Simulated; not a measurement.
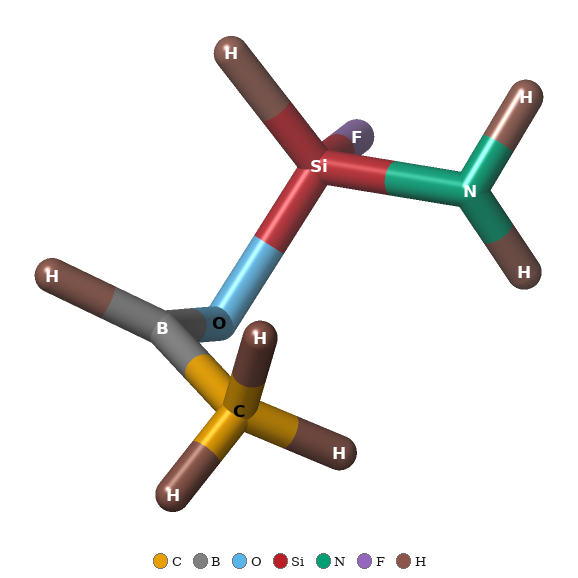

The structure as it stands in the input.

Input file:

```yaml
crystal:
  periodic: [false, false, false]
  atoms:
    - {symbol: C, position_ang: [-0.112100, -2.033500, -0.250800]}
    - {symbol: B, position_ang: [-0.816900, -0.941400, 0.734800]}
    - {symbol: O, position_ang: [-1.410000, 0.316200, 0.216700]}
    - {symbol: Si, position_ang: [-0.058200, 1.506600, 0.377400]}
    - {symbol: N, position_ang: [1.142500, 1.190600, -0.860200]}
    - {symbol: F, position_ang: [-0.793100, 3.042900, 0.129800]}
    - {symbol: H, position_ang: [-0.698200, -2.940300, -0.211900]}
    - {symbol: H, position_ang: [-0.152200, -1.576800, -1.305900]}
    - {symbol: H, position_ang: [0.898000, -2.151600, 0.073100]}
    - {symbol: H, position_ang: [-0.907500, -1.205600, 1.906400]}
    - {symbol: H, position_ang: [0.451500, 1.456700, 1.749500]}
    - {symbol: H, position_ang: [1.841100, 1.993500, -0.749900]}
    - {symbol: H, position_ang: [0.635500, 1.308000, -1.794200]}
basis:
  gaussian: {orbitals: def2-SVP}
hamiltonian: {xc: pbe, dispersion: d4}
relax: {f_tol: 0.03, max_steps: 200}
```

Command:

```sh
dft run in.yaml --threads 2 --pin off --events-out ev --progress --plain --max-ram 22528MiB --backend cpu
```

Output (its end):

```
mean field -15941.79548205 eV, -585.8501782281 hartree, gradient 2.0e-5 eV, S^2 0.000000; 1 other end points of the search recorded, 0 dependent functions left out
the calculation of the forces begins
reference -15941.79552292 eV, -585.8501797300 hartree; 28, 28 occupied and 95, 95 virtual orbitals, 1377 factors
Total energy: -15942.04283083 eV, -585.8592681284 hartree
Atom 0 at    -0.640885    -2.470846    -0.225242 Å, force    -0.000914    -0.018544     0.001963 eV/Å
Atom 1 at    -0.363219    -1.110425     0.503588 Å, force    -0.009900     0.003029     0.004844 eV/Å
Atom 2 at    -0.211282     0.043747    -0.215241 Å, force     0.005554    -0.000923    -0.005131 eV/Å
Atom 3 at     0.066778     1.622513     0.293864 Å, force    -0.005407     0.002576     0.000810 eV/Å
Atom 4 at     1.379068     2.199137    -0.643953 Å, force    -0.000492     0.001519     0.002029 eV/Å
Atom 5 at    -1.351327     2.399918     0.029063 Å, force     0.007715    -0.003637     0.002380 eV/Å
Atom 6 at    -1.608270    -2.891842     0.130764 Å, force     0.023130     0.008721    -0.008433 eV/Å
Atom 7 at    -0.669627    -2.392433    -1.330085 Å, force     0.000048    -0.003323     0.014416 eV/Å
Atom 8 at     0.123826    -3.224252     0.067922 Å, force    -0.017482     0.013469    -0.009157 eV/Å
Atom 9 at    -0.280832    -1.054079     1.728925 Å, force     0.001095     0.000223    -0.001126 eV/Å
Atom 10 at     0.357639     1.741949     1.750949 Å, force    -0.000715    -0.000219    -0.002492 eV/Å
Atom 11 at     1.804690     3.103147    -0.429405 Å, force    -0.000129    -0.000211    -0.000491 eV/Å
Atom 12 at     1.413841     1.998765    -1.646349 Å, force    -0.002502    -0.002680     0.000388 eV/Å
Dipole moment:     0.362987     0.161977    -0.152921 e Å
```

Timing: the calculation behind this (13 atoms in its input) took 58 s on 2 threads of AMD EPYC 7R13. The host was shared, and the program was a development build.
